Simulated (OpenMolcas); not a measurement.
**H2O (water): a chain of runs**

Wanted: a single-point energy (singlet H2O, HF/ANO-RCC-MB), then a single-point energy (singlet H2O, CASSCF(2,2)/ANO-RCC-VTZP), then a single-point energy (singlet H2O, CASPT2(2,2)/ANO-RCC-VTZP), then a single-point energy (doublet H2O+, CASPT2(1,2)/ANO-RCC-VTZP) of H2O. 

The calculation is run with OpenMolcas 26.06.

## (1) The structure to begin with

The species is H2O (3 atoms), meant as a singlet with charge 0. As SMILES, `O`. Geometry: relaxed at PBE0-D4/def2-TZVP.

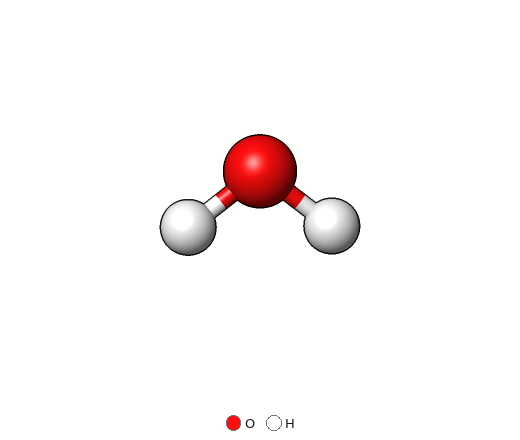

Viewed from a chosen angle; oxygen red, hydrogen white.

## (2) The energy at HF/ANO-RCC-MB (DKH2) (run 1)

Contents of struct.xyz:

```xyz
3

O     -0.302700     0.200200    -0.140600
H      0.466500     0.548400     0.315300
H     -0.163800    -0.748600    -0.174700
```

Contents of step1.input:

```
>>> EXPORT MOLCAS_PRINT=2

&GATEWAY
  Coord
  struct.xyz
  Basis
  ANO-RCC-MB
  Group
  NoSym

&SEWARD

&SCF
  PrOrbitals
  0
```

Started as:

```bash
$ export MOLCAS_MEM=1860
$ pymolcas step1.input > step1.log
```

The program printed:

```text
--- Start Module: gateway ---
[...]
--- Stop Module: gateway /rc=_RC_ALL_IS_WELL_ ---
--- Start Module: seward ---
[...]
      Basis functions            7
--- Stop Module: seward /rc=_RC_ALL_IS_WELL_ ---
--- Start Module: scf ---
[...]
       Convergence after   7 Iterations
[...]
::    Total SCF energy                                -75.9965210789
[...]
      Total spin, S                                     0.0000000000
[...]
      Total electronic charge=   10.000000
      Total            charge=   -0.000000
[...]
      Dipole Moment (debye):
      Origin of the operator (angstrom)=   -0.2519    0.1666   -0.1170
                   X=  1.7109E+00               Y= -1.1316E+00               Z=  7.9468E-01           Total=  2.1998E+00
      Quadrupole Moment (debye*angstrom):
[...]
--- Stop Module: scf /rc=_RC_ALL_IS_WELL_ ---
[...]
```

Run time: 1.5 s. Hardware: 1 thread of Arm Neoverse V2, shared host; peak memory 0.37 GiB.

## (3) A single-point energy at CASSCF(2,2)/ANO-RCC-VTZP (DKH2) (run 2)

struct.xyz is that of step 2.

Contents of step2.inp:

```
&GATEWAY
COORD=struct.xyz
BASIS=ANO-RCC-MB
GROUP=NoSym
&SEWARD
&RASSCF
FILEORB=$CurrDir/step1.ScfOrb
SPIN=1
NACTEL=2 0 0
INACTIVE=4
RAS2=2
ORBLISTING=Nothing
>>> COPY $Project.RunFile RUNFIL1
>>> COPY $Project.RasOrb INPORB
&GATEWAY
COORD=struct.xyz
BASIS=ANO-RCC-VTZP
GROUP=NoSym
&SEWARD
>>> COPY $Project.RunFile RUNFIL2
&EXPBAS
&RASSCF
FILEORB=$Project.ExpOrb
SPIN=1
NACTEL=2 0 0
INACTIVE=4
RAS2=2
ORBLISTING=Nothing
ORBAPPEAR=Compact
```

Started as:

```bash
$ export MOLCAS_MEM=1860
$ pymolcas step2.inp > step2.log
```

The program printed:

```text
--- Start Module: gateway ---
[...]
--- Stop Module: gateway /rc=_RC_ALL_IS_WELL_ ---
[...]
      Basis functions            7
[...]
      Number of active orbitals                  2
[...]
      Spin quantum number                      0.0
[...]
      Active orbitals                            2
[...]
      Number of CSFs                             3
[...]
      Number of root(s) required                 1
[...]
      Convergence after  5 iterations
[...]
      printout of CI-coefficients larger than  0.05 for root  1
      energy=     -75.997472
      conf/sym  11     Coeff  Weight
             1  20   0.99958 0.99917
      Natural orbitals and occupation numbers for root  1
      sym 1:   1.998331   0.001669
      ************************************************************************************************************************
      *                                                    Final results                                                     *
[...]
::    RASSCF root number  1 Total energy:    -75.99747214
[...]
      Basis functions           58
[...]
--- Start Module: expbas ---
[...]
--- Stop Module: expbas /rc=_RC_ALL_IS_WELL_ ---
--- Start Module: rasscf ---
[...]
      Convergence after 12 iterations
[...]
      Natural orbitals and occupation numbers for root  1
      sym 1:   1.996694   0.003306
      ************************************************************************************************************************
      *                                                    Final results                                                     *
[...]
::    RASSCF root number  1 Total energy:    -76.12357780
[...]
      Total electronic charge=   10.000000
      Total            charge=   -0.000000
[...]
      Dipole Moment (debye):
      Origin of the operator (angstrom)=   -0.2519    0.1666   -0.1170
                   X=  1.5327E+00               Y= -1.0137E+00               Z=  7.1193E-01           Total=  1.9707E+00
      Quadrupole Moment (debye*angstrom):
[...]
--- Stop Module: rasscf /rc=_RC_ALL_IS_WELL_ ---
[...]
```

It took 4.5 s on 1 thread of Arm Neoverse V2, shared host; peak memory 0.4 GiB.

Run 3 isn't shown in full; the table further down has it.

## (4) The doublet cation: the energy at CASPT2(1,2)/ANO-RCC-VTZP (DKH2, ipea shift 0.25 Eh, pt2 variant SS) (run 4)

Contents of step4.inp:

```
* H2O CASPT2

&GATEWAY
  COORD
  3
  angstrom
  O       -0.302700       0.200200      -0.140600
  H        0.466500       0.548400       0.315300
  H       -0.163800      -0.748600      -0.174700
  BASIS=ANO-RCC-VTZP
  GROUP=NoSym

&SEWARD

&RASSCF
  FILEORB=$CurrDir/step2.RasOrb
  SPIN=2
  NACTEL=1 0 0
  INACTIVE=4
  RAS2=2
  ORBLISTING=Nothing
  ORBAPPEAR=Compact

&CASPT2
  IMAGINARY=0.2
```

Started as:

```bash
$ export MOLCAS_MEM=1860
$ pymolcas step4.inp > step4.log
```

The program printed:

```text
--- Start Module: gateway ---
[...]
--- Stop Module: gateway /rc=_RC_ALL_IS_WELL_ ---
[...]
      Basis functions           58
[...]
--- Start Module: rasscf ---
[...]
      Number of active orbitals                  2
[...]
      Spin quantum number                      0.5
[...]
      Active orbitals                            2
[...]
      Number of CSFs                             2
[...]
      Number of root(s) required                 1
[...]
 ###    WARNING: Problems in orbital optimization.                           ###
 ###############################################################################
  Warning: In symmetry  1, orbital p=   6 has diagonal density matrix element D(p,p) close to zero. D(p,p)=  3.426206E-12
[...]
 ###    WARNING: Problems in orbital optimization.                           ###
 ###############################################################################
  Warning: In symmetry  1, orbital p=   6 has diagonal density matrix element D(p,p) close to zero. D(p,p)=  9.462550E-07
[...]
      Convergence after 10 iterations
[...]
      printout of CI-coefficients larger than  0.05 for root  1
      energy=     -75.709773
      conf/sym  11     Coeff  Weight
             1  u0   1.00000 1.00000
      Natural orbitals and occupation numbers for root  1
      sym 1:   1.000000   0.000000
      ************************************************************************************************************************
      *                                                    Final results                                                     *
[...]
::    RASSCF root number  1 Total energy:    -75.70977350
[...]
      Total electronic charge=    9.000000
      Total            charge=    1.000000
[...]
      Dipole Moment (debye):
      Origin of the operator (angstrom)=   -0.2519    0.1666   -0.1170
                   X=  1.9112E+00               Y= -1.2640E+00               Z=  8.8769E-01           Total=  2.4573E+00
      Center of Charge (angstrom)
[...]
--- Stop Module: rasscf /rc=_RC_ALL_IS_WELL_ ---
[...]
--- Start Module: caspt2 ---
[...]
      E2 (Variational):          -0.2032812713
      Total energy:             -75.9130547699
[...]
      Reference weight:           0.95819
[...]
::    CASPT2 Root  1     Total energy:    -75.91305477
[...]
--- Stop Module: caspt2 /rc=_RC_ALL_IS_WELL_ ---
[...]
```

It took 3.3 s on 1 thread of Arm Neoverse V2, shared host; peak memory 0.4 GiB.

## (5) Overview of the runs

```
run                                                                level      active rule  inactive  partner  energy (Eh)  dipole moment (D) of the reference  wall time
  1                                                 HF/ANO-RCC-MB (DKH2)                –         –     base   -75.996521                                2.20      1.5 s
  2                                      CASSCF(2,2)/ANO-RCC-VTZP (DKH2)  frontier window         4     base   -76.123578                                1.97      4.5 s
  3  CASPT2(2,2)/ANO-RCC-VTZP (DKH2, ipea shift 0.25 Eh, pt2 variant SS)  frontier window         4     base   -76.378729                                1.97      2.8 s
  4  CASPT2(1,2)/ANO-RCC-VTZP (DKH2, ipea shift 0.25 Eh, pt2 variant SS)  frontier window         4   cation            –                                   –      3.3 s
```

## (6) What came out

| quantity | value |
| --- | --- |
| run 3, CASPT2(2,2)/ANO-RCC-VTZP: total energy | -76.37873 Eh |
| run 3, CASPT2(2,2)/ANO-RCC-VTZP: dipole moment (CASSCF density) | 1.97 D |

**Reading.** In run 1 the basis is minimal, so the values are rough. All runs together took 12 s, the longest 4.5 s. 1 of the 4 runs ended normally but are set aside, since settings or state are in doubt.
